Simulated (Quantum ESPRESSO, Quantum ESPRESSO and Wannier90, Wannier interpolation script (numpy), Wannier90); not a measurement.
# 1T WS2 monolayer: spin Hall conductivity from Wannier functions

Aim: the intrinsic spin Hall conductivity of 1T WS2 monolayer and its change with filling.

Method: PBE, plane waves, spinors with spin–orbit coupling; Wannier interpolation, in Quantum ESPRESSO and Wannier90.

### 1. Starting point

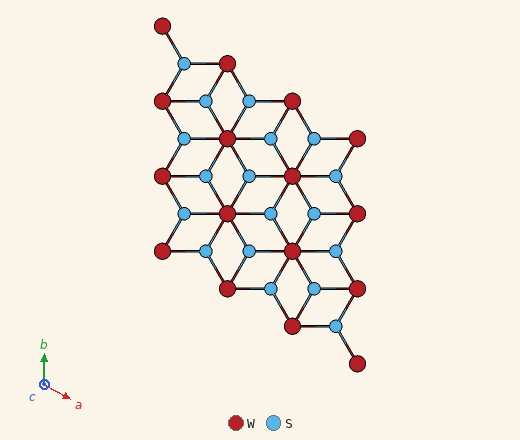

The cell as given, from above (tungsten red, sulfur blue). 3×3×1 cells are drawn. Some periodic images of atoms are drawn too.

The cell holds 3 atoms: 1 W and 2 S. Its edges and angles: a = 3.663 Å, b = 3.663 Å, c = 16.080 Å, α = 90.0°, β = 90.0°, γ = 120.0°. own sheet built from covalent radii, 13 A of vacuum; start for a relaxation. Vacuum lies along c.

 

### 2. Coarse relaxation

The built sheet is only a guess, so atoms and in-plane cell are relaxed first, cheaply: no spin–orbit coupling and a coarse mesh. The height of the cell is held.

Input file relax.in:

```
&control
  calculation = 'vc-relax', prefix = 'w', outdir = './tmp', pseudo_dir = './pseudo', forc_conv_thr = 2e-03, etot_conv_thr = 1e-5, nstep = 45
/
&system
  ibrav = 0, nat = 3, ntyp = 2
  ecutwfc = 67
  occupations = 'smearing', smearing = 'fd', degauss = 0.003675
/
&electrons
  conv_thr = 1e-09, mixing_beta = 0.4, electron_maxstep = 100
/
&ions
/
&cell
  cell_dofree = '2Dxy', press_conv_thr = 2.0
/
CELL_PARAMETERS angstrom
 3.6632400000 0.0000000000 0.0000000000
 -1.8316200000 3.1724590000 0.0000000000
 0.0000000000 0.0000000000 16.0800000000
ATOMIC_SPECIES
 W 1.0 W.upf
 S 1.0 S.upf
ATOMIC_POSITIONS crystal
 W 0.0000000000 0.0000000000 0.5000000000
 S 0.3333333300 0.6666666700 0.5958092300
 S 0.6666666700 0.3333333300 0.4041907700
K_POINTS automatic
 5 5 1 0 0 0
```

The run is started by

```bash
> OMP_NUM_THREADS=1 mpirun -n 4 pw.x -nk 4 -in relax.in > relax.out
```

Output:

```text
[excerpt: banner, timings and solver notes left out]
Program PWSCF v.7.5 starts
     bravais-lattice index     =            0
     lattice parameter (alat)  =       6.9225  a.u.
     unit-cell volume          =    1261.0841 (a.u.)^3
     number of atoms/cell      =            3
     number of atomic types    =            2
     number of electrons       =        26.00
     number of Kohn-Sham states=           17
[...]
Called by electrons:
     Called by c_bands:
     Called by *egterg:
     Called by h_psi:
                                        0.00s GPU  (    1003 calls)
     General routines
     Parallel routines
=------------------------------------------------------------------------------=
   JOB DONE.
=------------------------------------------------------------------------------=
=------------------------------------------------------------------------------=
   JOB DONE.
=------------------------------------------------------------------------------=
[key lines of the parts left out:]
!    total energy              =    -195.96731630 Ry
the Fermi energy is     0.9492 ev
convergence has been achieved in  14 iterations
```

The job ended after 86 s (4 MPI ranks of Arm Neoverse V2, shared host).

Over 11 geometries the lattice constant goes from 3.663 to 3.242 Å and the thickness between the outer atoms from 3.08 to 3.10 Å; the total force ends at 0.0088 eV/Å.

### 3. Relaxation

A finer mesh and a tighter force limit finish the relaxation; a new start also renews the basis for the changed cell.

Input file relax.in:

```
&control
  calculation = 'vc-relax', prefix = 'w', outdir = './tmp', pseudo_dir = './pseudo', forc_conv_thr = 4e-04, etot_conv_thr = 1e-5, nstep = 45
/
&system
  ibrav = 0, nat = 3, ntyp = 2
  ecutwfc = 67
  occupations = 'smearing', smearing = 'fd', degauss = 0.003675
/
&electrons
  conv_thr = 1e-09, mixing_beta = 0.4, electron_maxstep = 100
/
&ions
/
&cell
  cell_dofree = '2Dxy', press_conv_thr = 0.5
/
CELL_PARAMETERS angstrom
 3.2416768963 0.0000000000 0.0000000000
 -1.6208384482 2.8073745431 0.0000000000
 0.0000000000 0.0000000000 16.0800000000
ATOMIC_SPECIES
 W 1.0 W.upf
 S 1.0 S.upf
ATOMIC_POSITIONS crystal
 W 0.0000000000 0.0000000000 0.5000000000
 S 0.3333333333 0.6666666667 0.5964625728
 S 0.6666666667 0.3333333333 0.4035374272
K_POINTS automatic
 8 8 1 0 0 0
```

Output:

```text
[excerpt: banner, timings and solver notes left out]
[banner, memory and clock lines left out]
     bravais-lattice index     =            0
     lattice parameter (alat)  =       6.1259  a.u.
     unit-cell volume          =     987.5355 (a.u.)^3
     number of atoms/cell      =            3
     number of atomic types    =            2
     number of electrons       =        26.00
     number of Kohn-Sham states=           17
[...]
total   stress  (Ry/bohr**3)                   (kbar)     P=       -0.06
   0.00000004   0.00000000   0.00000000            0.01        0.00        0.00
   0.00000000   0.00000004   0.00000000            0.00        0.01        0.00
  -0.00000000  -0.00000000  -0.00000135           -0.00       -0.00       -0.20
     XML data file, charge density, pseudopotentials, collected wavefunctions
                                        0.00s GPU  (    1105 calls)
                                        0.00s GPU  (    1105 calls)
[key lines of the parts left out:]
!    total energy              =    -195.96838787 Ry
the Fermi energy is     1.4182 ev
convergence has been achieved in  15 iterations
```

It took 61 s on 4 MPI ranks.

Over 9 geometries the lattice constant goes from 3.242 to 3.212 Å and the thickness between the outer atoms from 3.10 to 3.15 Å; the total force ends at 0.0025 eV/Å.

### 4. Self-consistent run

A spin Hall current needs spin–orbit coupling here, so the states are spinors from the start. The run fixes the density and the energy scale for the windows of the Wannier step.

Input file scf.in:

```
&control
  calculation = 'scf', prefix = 'w', outdir = './tmp', pseudo_dir = './pseudo'
/
&system
  ibrav = 0, nat = 3, ntyp = 2
  ecutwfc = 63
  occupations = 'smearing', smearing = 'fd', degauss = 0.003675
  nbnd = 39
  noncolin = .true., lspinorb = .true.
/
&electrons
  conv_thr = 1e-09, mixing_beta = 0.7, mixing_mode = 'local-TF', electron_maxstep = 100
/
CELL_PARAMETERS angstrom
 3.21180555 0.00000000 0.00000000
 -1.60590278 2.78150520 0.00000000
 0.00000000 0.00000000 16.08000000
ATOMIC_SPECIES
 W 1.0 W.upf
 S 1.0 S.upf
ATOMIC_POSITIONS crystal
 W -0.00000000 -0.00000000 0.50000000
 S 0.33333333 0.66666667 0.59802339
 S 0.66666667 0.33333333 0.40197661
K_POINTS automatic
 8 8 1 0 0 0
```

The run is started by

```bash
> OMP_NUM_THREADS=1 mpirun -n 4 pw.x -nk 4 -in scf.in > scf.out
```

Output:

```text
[excerpt: banner, timings and solver notes left out]
[banner, memory and clock lines left out]
     bravais-lattice index     =            0
     lattice parameter (alat)  =       6.0694  a.u.
     unit-cell volume          =     969.4195 (a.u.)^3
     number of atoms/cell      =            3
     number of atomic types    =            2
     number of electrons       =        26.00
     number of Kohn-Sham states=           39
     kinetic-energy cutoff     =      63.0000  Ry
     charge density cutoff     =     252.0000  Ry
     scf convergence threshold =      1.0E-09
     mixing beta               =       0.7000
     number of iterations used =            8  local-TF  mixing
     Exchange-correlation= PBE
                           (   1   4   3   4   0   0   0)
     Non magnetic calculation with spin-orbit
     celldm(1)=   6.069433  celldm(2)=   0.000000  celldm(3)=   0.000000
     celldm(4)=   0.000000  celldm(5)=   0.000000  celldm(6)=   0.000000
     crystal axes: (cart. coord. in units of alat)
               a(1) = (   1.000000   0.000000   0.000000 )
               a(2) = (  -0.500000   0.866025   0.000000 )
               a(3) = (   0.000000   0.000000   5.006530 )
     reciprocal axes: (cart. coord. in units 2 pi/alat)
               b(1) = (  1.000000  0.577350 -0.000000 )
               b(2) = (  0.000000  1.154701  0.000000 )
               b(3) = (  0.000000 -0.000000  0.199739 )
     PseudoPot. # 1 for W  read from file:
     ./pseudo/W.upf
     Pseudo is Norm-conserving + core correction, Zval = 14.0
     Generated using ONCVPSP code by D. R. Hamann
     PseudoPot. # 2 for S  read from file:
     ./pseudo/S.upf
     Pseudo is Norm-conserving + core correction, Zval =  6.0
     Generated using ONCVPSP code by D. R. Hamann
     atomic species   valence    mass     pseudopotential
     W                14.00     1.00000     W ( 1.00)
     S                 6.00     1.00000     S ( 1.00)
     12 Sym. Ops., with inversion, found
   Cartesian axes
     site n.     atom                  positions (alat units)
         1        W      tau(   1) = (   0.0000000   0.0000000   2.5032649  )
         2        S      tau(   2) = (  -0.0000000   0.5773503   2.9940219  )
         3        S      tau(   3) = (   0.5000000   0.2886751   2.0125079  )
     number of k points=    10  Fermi-Dirac smearing, width (Ry)=  0.0037
                       cart. coord. in units 2pi/alat
        k(    1) = (   0.0000000   0.0000000   0.0000000), wk =   0.0156250
[... cut ...]
   -12.3011 -12.3011 -11.5152 -11.5152  -6.1576  -6.1576  -4.1522  -4.1522
    -3.7355  -3.7355  -2.9322  -2.9322  -1.8479  -1.8479  -0.7821  -0.7821
    -0.5896  -0.5896   2.9143   2.9143   3.7076   3.7076   5.1860   5.1860
     5.4685   5.4685   5.9192   5.9192   7.0515   7.0515   8.0390
          k = 0.1250 0.2165 0.0000 (  8191 PWs)   bands (ev):
   -73.3943 -73.3943 -44.8026 -44.8026 -35.0767 -35.0767 -34.9932 -34.9932
   -13.3112 -13.3112 -12.3738 -12.3738  -4.7894  -4.7894  -4.1161  -4.1161
    -2.8999  -2.8999  -2.0698  -2.0698  -1.7484  -1.7484  -0.8000  -0.8000
     0.5375   0.5375   1.5484   1.5484   2.3084   2.3084   4.2631   4.2631
     4.4648   4.4648   6.5875   6.5878   6.9988   6.9988   8.0023
          k = 0.1250 0.3608 0.0000 (  8197 PWs)   bands (ev):
   -73.3890 -73.3890 -44.8233 -44.8233 -35.1665 -35.1665 -34.9979 -34.9979
   -12.5650 -12.5650 -12.1465 -12.1465  -4.6751  -4.6751  -4.2647  -4.2647
    -3.7265  -3.7265  -2.8469  -2.8469  -2.0255  -2.0255  -1.3544  -1.3544
     0.5109   0.5109   1.7364   1.7364   3.1068   3.1068   4.0853   4.0853
     5.4069   5.4069   7.5486   7.5486   7.6486   7.6490   8.1229
          k = 0.1250 0.5052 0.0000 (  8177 PWs)   bands (ev):
   -73.3853 -73.3853 -44.8380 -44.8380 -35.2291 -35.2291 -35.0008 -35.0008
   -12.2050 -12.2050 -11.6504 -11.6504  -5.7283  -5.7283  -4.3451  -4.3451
    -3.4622  -3.4622  -3.0403  -3.0403  -2.1569  -2.1569  -1.8324  -1.8324
     0.3874   0.3874   2.5208   2.5208   3.4768   3.4768   4.4579   4.4579
     5.7611   5.7611   6.9694   6.9694   7.2412   7.2412   9.0226
          k = 0.2500 0.4330 0.0000 (  8196 PWs)   bands (ev):
   -73.3853 -73.3853 -44.8379 -44.8379 -35.2171 -35.2171 -35.0139 -35.0139
   -12.0034 -12.0034 -11.8886 -11.8886  -5.0374  -5.0374  -4.5191  -4.5191
    -3.3260  -3.3260  -3.1805  -3.1805  -3.0025  -3.0025  -1.9427  -1.9427
     1.3476   1.3476   1.6022   1.6022   3.4368   3.4368   3.9371   3.9371
     6.0161   6.0161   7.4841   7.4841   8.3009   8.3011   8.5981
          k = 0.2500 0.5774 0.0000 (  8176 PWs)   bands (ev):
   -73.3838 -73.3838 -44.8439 -44.8439 -35.2367 -35.2367 -35.0218 -35.0218
   -11.8923 -11.8923 -11.6138 -11.6138  -5.2511  -5.2511  -4.4981  -4.4981
    -3.8774  -3.8774  -3.0009  -3.0009  -2.9312  -2.9312  -2.2738  -2.2738
     1.3053   1.3053   2.3596   2.3596   2.7625   2.7625   4.5052   4.5052
     5.5462   5.5462   7.2281   7.2281   8.3867   8.3867   9.6149
     the Fermi energy is     1.3883 ev
!    total energy              =    -196.25936652 Ry
     estimated scf accuracy    <          1.6E-10 Ry
     smearing contrib. (-TS)   =      -0.00109514 Ry
     internal energy E=F+TS    =    -196.25827138 Ry
     The total energy is F=E-TS. E is the sum of the following terms:
     one-electron contribution =    -777.81874034 Ry
     hartree contribution      =     389.39504414 Ry
     xc contribution           =     -45.93366596 Ry
     ewald contribution        =     238.09909078 Ry
     convergence has been achieved in  12 iterations
     XML data file, charge density, pseudopotentials, collected wavefunctions
                                        0.00s GPU  (     259 calls)
                                        0.00s GPU  (     259 calls)
```

Elapsed: 45 s, on 4 MPI ranks; 3 min of CPU time.

This step gave:

```yaml
fermi_energy: 1.388 eV
```

The run, held to time reversal, converged; its Fermi energy lies at 1.39 eV on this program's zero.

### 5. States along a path

A path that lies mostly off the mesh serves as the test of the interpolation.

Input file bands.in:

```
&control
  calculation = 'bands', prefix = 'w', outdir = './tmp', pseudo_dir = './pseudo', verbosity = 'low'
/
&system
  ibrav = 0, nat = 3, ntyp = 2
  ecutwfc = 63
  occupations = 'smearing', smearing = 'fd', degauss = 0.003675
  nbnd = 39
  noncolin = .true., lspinorb = .true.
/
&electrons
  conv_thr = 1e-09, mixing_beta = 0.7, mixing_mode = 'local-TF', electron_maxstep = 100, diago_full_acc = .true.
/
CELL_PARAMETERS angstrom
 3.21180555 0.00000000 0.00000000
 -1.60590278 2.78150520 0.00000000
 0.00000000 0.00000000 16.08000000
ATOMIC_SPECIES
 W 1.0 W.upf
 S 1.0 S.upf
ATOMIC_POSITIONS crystal
 W -0.00000000 -0.00000000 0.50000000
 S 0.33333333 0.66666667 0.59802339
 S 0.66666667 0.33333333 0.40197661
K_POINTS crystal_b
4
 0.00000000 0.00000000 0.00000000 10
 0.50000000 0.00000000 0.00000000 10
 0.33333333 0.33333333 0.00000000 10
 0.00000000 0.00000000 0.00000000 10
```

The run is started by

```bash
> OMP_NUM_THREADS=1 mpirun -n 4 pw.x -nk 4 -in bands.in > bands.out
```

Output:

```text
[excerpt: banner, timings and solver notes left out]
[banner, memory and clock lines left out]
     bravais-lattice index     =            0
     lattice parameter (alat)  =       6.0694  a.u.
     unit-cell volume          =     969.4195 (a.u.)^3
     number of atoms/cell      =            3
     number of atomic types    =            2
     number of electrons       =        26.00
     number of Kohn-Sham states=           39
     kinetic-energy cutoff     =      63.0000  Ry
     charge density cutoff     =     252.0000  Ry
     Exchange-correlation= PBE
[...]
4.7492   4.7492   5.6823   5.6823   6.0207   6.0207   7.0132
          k = 0.0000 0.0000 0.0000 (  8255 PWs)   bands (ev):
   -73.4003 -73.4003 -44.7797 -44.7797 -34.9958 -34.9958 -34.9657 -34.9657
   -14.0447 -14.0447 -12.5610 -12.5610  -5.6848  -5.6848  -2.8899  -2.8899
    -2.7185  -2.7185  -1.8482  -1.8482   0.3228   0.3228   0.5985   0.5985
     0.7322   0.7322   0.8054   0.8054   0.8615   0.8615   4.7687   4.7687
     4.7874   4.7874   5.5893   5.5893   5.9357   5.9357   6.8944
     XML data file, pseudopotentials, collected wavefunctions
                                        0.00s GPU  (     534 calls)
                                        0.00s GPU  (     534 calls)
```

The job ended after 83 s (4 MPI ranks).

### 6. States on the Wannier mesh

This interface needs every point of a uniform mesh, without symmetry, and many empty states for the outer window.

Input file nscf.in:

```
&control
  calculation = 'nscf', prefix = 'w', outdir = './tmp', pseudo_dir = './pseudo', verbosity = 'low'
/
&system
  ibrav = 0, nat = 3, ntyp = 2
  ecutwfc = 63
  occupations = 'smearing', smearing = 'fd', degauss = 0.003675
  nbnd = 102
  noncolin = .true., lspinorb = .true.
  nosym = .true., noinv = .true.
/
&electrons
  conv_thr = 1e-09, mixing_beta = 0.7, mixing_mode = 'local-TF', electron_maxstep = 100, diago_full_acc = .true.
/
CELL_PARAMETERS angstrom
 3.21180555 0.00000000 0.00000000
 -1.60590278 2.78150520 0.00000000
 0.00000000 0.00000000 16.08000000
ATOMIC_SPECIES
 W 1.0 W.upf
 S 1.0 S.upf
ATOMIC_POSITIONS crystal
 W -0.00000000 -0.00000000 0.50000000
 S 0.33333333 0.66666667 0.59802339
 S 0.66666667 0.33333333 0.40197661
K_POINTS crystal
25
 0.0000000000 0.0000000000 0.0000000000 0.04000000
 0.0000000000 0.2000000000 0.0000000000 0.04000000
 0.0000000000 0.4000000000 0.0000000000 0.04000000
 ... (the rest of the uniform mesh)
```

The run is started by

```bash
> OMP_NUM_THREADS=1 mpirun -n 4 pw.x -nk 4 -in nscf.in > nscf.out
```

Output:

```text
[excerpt: banner, timings and solver notes left out]
[banner, memory and clock lines left out]
     bravais-lattice index     =            0
     lattice parameter (alat)  =       6.0694  a.u.
     unit-cell volume          =     969.4195 (a.u.)^3
     number of atoms/cell      =            3
     number of atomic types    =            2
     number of electrons       =        26.00
     number of Kohn-Sham states=          102
     kinetic-energy cutoff     =      63.0000  Ry
     charge density cutoff     =     252.0000  Ry
[...]
15.9946  15.9946  16.2132  16.2132  16.6216  16.6216  16.7636  16.7636
    17.0063  17.0063  17.2707  17.2707  17.8346  17.8346  18.4497  18.4497
    19.3256  19.3256  19.5148  19.5148  20.3947  20.3947  20.7188  20.7188
    20.9696  20.9696  21.3834  21.3834  21.5894  21.5894  22.2041  22.2041
    22.3123  22.3123  23.8364  23.8364  23.8750  23.8750
     the Fermi energy is     1.0048 ev
     (compare with:     1.3883 eV, computed in scf)
     XML data file, pseudopotentials, collected wavefunctions
                                        0.00s GPU  (     535 calls)
                                        0.00s GPU  (     535 calls)
```

Elapsed: 4.6 min, on 4 MPI ranks.

### 7. Overlaps, projections and spin matrices

Overlaps between neighbouring points give spreads and the position operator; the spin matrices serve the spin current.

Input file pw2wan.in:

```
&inputpp
  outdir = './tmp', prefix = 'w', seedname = 'w'
  write_mmn = .true., write_amn = .true., write_spn = .true., spn_formatted = .true.
/
```

The run is started by

```bash
> OMP_NUM_THREADS=1 mpirun -n 4 pw2wannier90.x -in pw2wan.in > pw2wannier90.out
```

Output:

```text
[excerpt: banner, timings and solver notes left out]
[banner, memory and clock lines left out]
     Reading nscf_save data
     ./tmp/w.save/
     IMPORTANT: XC functional enforced from input :
     Exchange-correlation= PBE
                           (   1   4   3   4   0   0   0)
     Any further DFT definition will be discarded
     Please, verify this is what you really want
     Reading collected, re-writing distributed wavefunctions
      Spin CASE ( non-collinear )
  Wannier mode is: standalone
  -----------------
  *** Reading nnkp
  -----------------
[...]
0.000000    0.000000    2.503265  2  1  1    1.000000
[... cut ...]
  *** Compute  A projections
  Number of local k points =       25
  AMN calculated
  ---------------
  *** Compute  M
  ---------------
  Number of local k points =       25
  MMN calculated
  ------------------
  *** Compute  Spin
  ------------------
  Number of local k points =       25
  SPIN calculated
  *** Orbital terms are not computed
  *** SHC terms are not computed
  ----------------
  *** Write bands
  ----------------
  *** Plot info is not printed
  *** Parity info is not printed
  ------------
  *** Stop pp
  ------------
     Internal routines:
     Internal routines:
```

The job ended after 26 s (4 MPI ranks).

(Continued in part 2 of 3.)

[Logs and program files are shortened in this print: banners, set-up blocks, solver, clock and traceback lines can be left out without a mark of their own.]

[Logs are printed without paths, hosts, clocks, repeated set-up lines and the standing remarks that a program may print on its own settings, such as how far it seeks lower states.]

[Hosts, paths, dates, database ids (printed as entryN), source tags and the programs' standing remarks are cut or masked in the printed files.]

[Where a cell is said to come from a database of computed structures, the database is the Materials Project.]

[Lattice constants of own cells that a recipe calls measured were typed without a cited source.]
